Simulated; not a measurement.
**ClGaH3N···AlH3O: density, localisation and related maps**

Input

```
crystal:
  periodic: [false, false, false]
  atoms:
    - { symbol: Ga, position_ang: [0.0, 0.0, 0.0] }
    - { symbol: "N", position_ang: [0.0, 0.0, 2.28] }
    - { symbol: H, position_ang: [-0.877, -0.2713, 2.81] }
    - { symbol: H, position_ang: [0.877, 0.2713, 2.81] }
    - { symbol: Cl, position_ang: [1.9398, 0.0, -1.12] }
    - { symbol: H, position_ang: [-1.3596, 0.0, -0.785] }
    - { symbol: O, position_ang: [0.4396, -1.9341, 0.659] }
    - { symbol: Al, position_ang: [-0.4235, -3.4061, 0.1525] }
    - { symbol: H, position_ang: [0.3797, -4.6756, -0.268] }
    - { symbol: H, position_ang: [-1.9832, -3.4267, 0.1292] }
    - { symbol: H, position_ang: [0.2823, -1.2421, 1.8185] }
basis:
  gaussian: { orbitals: def2-SVP }
hamiltonian:
  xc: pbe
  dispersion: d4
relax:
  f_tol: 0.15
  max_steps: 25
  restrain:
    - { distance: [0, 6], at: 2.99, k: 30.0 }
    - { distance: [10, 1], at: 2.26, k: 30.0 }
    - { distance: [0, 1], at: 1.93, k: 30.0 }
    - { distance: [10, 6], at: 1.01, k: 30.0 }
output:
  orbitals: {}
```

Run with:

```sh
dft run input.yaml --threads 4 --pin off --max-ram 5120MiB --backend cpu --events-out ev --progress --plain --runs-dir out
```

The fields are those of the run's last geometry, not of the input's.

Not at a stationary point (largest force 1.0 eV/Å).

These are results of RKS PBE-D4/def2-SVP, not measurements.

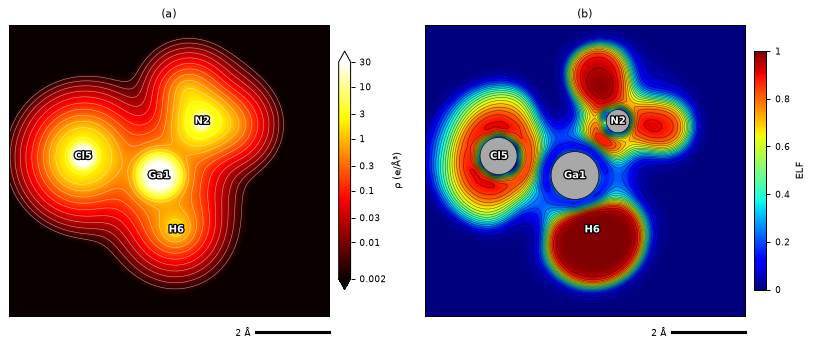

Figure 1. (a) total electron density; (b) ELF on the plane of atoms N2, Ga1 and Cl5. Grey discs cover the atomic cores in the ELF map.

Q: Describe what can be read from this map.

A: The section cuts through Ga, N, Cl and H sites. Ga–N (1.90 Å): the density is about 0.77 e/Å³ at the midpoint; the ELF peaks at about 0.90 in the valence shell of N, 0.7 Å from its nucleus, and is about 0.30 at the midpoint. Ga–Cl (2.17 Å): ρ at the midpoint is about 0.66 e/Å³; the ELF peaks at about 0.85 in the valence shell of Cl, 0.8 Å from its nucleus, and is about 0.55 at the midpoint. Ga–H (1.56 Å): ρ is about 0.98 e/Å³ halfway; the ELF climbs to about 1 towards the hydrogen. The ELF also peaks beside Cl5, away from the bonds: lone-pair regions.

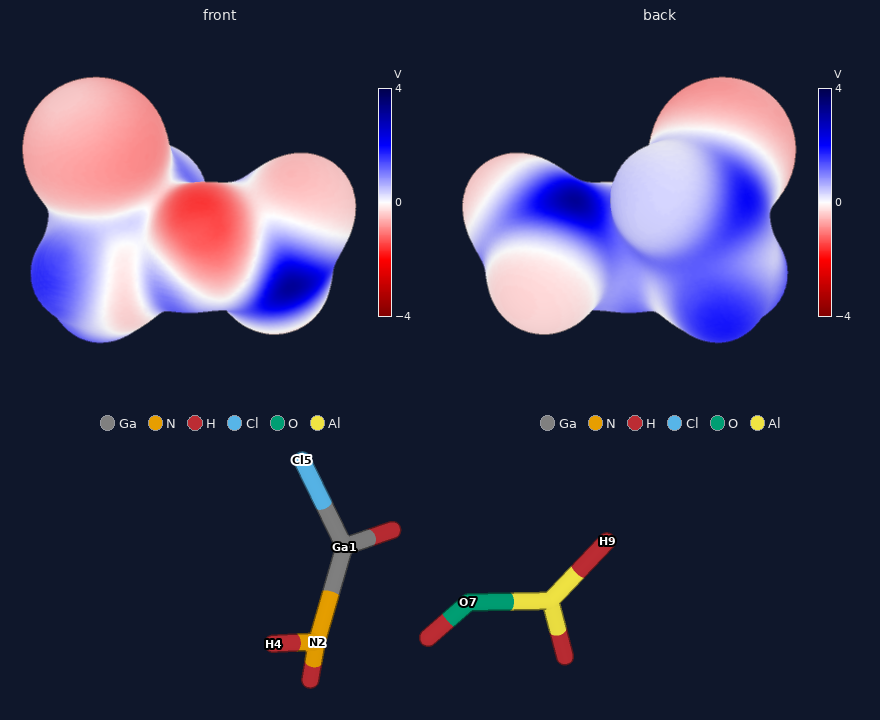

Figure 2. The electrostatic potential painted on the density surface at 0.002 e/bohr³, seen from the front and from behind; red is negative and blue positive. The bare structure is drawn below in the same view.

Q: Describe the electrostatic potential map.

A: The most negative region (about −1.5 V) lies over O7, the most positive (about +2.9 V) over Al8. O7 is a likely acceptor of a hydrogen bond.

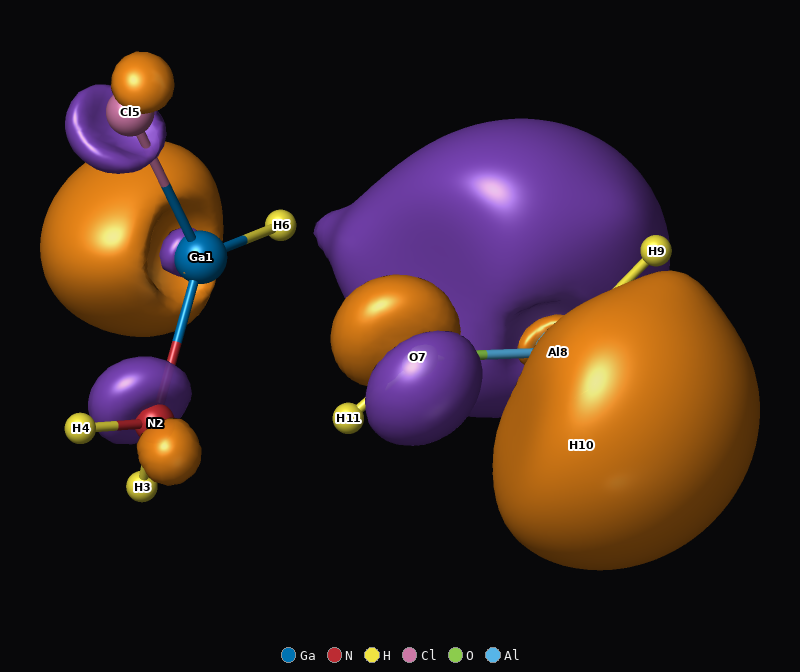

Figure 3. One frontier orbital at ±0.08 Å⁻³ᐟ² (orange and purple are the two phases), seen across its widest extent.

Q: Which orbital is it: HOMO or LUMO?

A: The LUMO, at −1.84 eV. Its weight (Hirshfeld) is mainly on Al8 (about 65 %), Ga1 (about 10 %) and O7 (about 10 %).

Timing: the PBE-D4/def2-SVP relaxation behind this (11 atoms in its input) took 23 s (wall time) on 4 threads of Arm Neoverse V1, with a peak memory of 0.19 GiB. The host was shared, and the program was a development build.
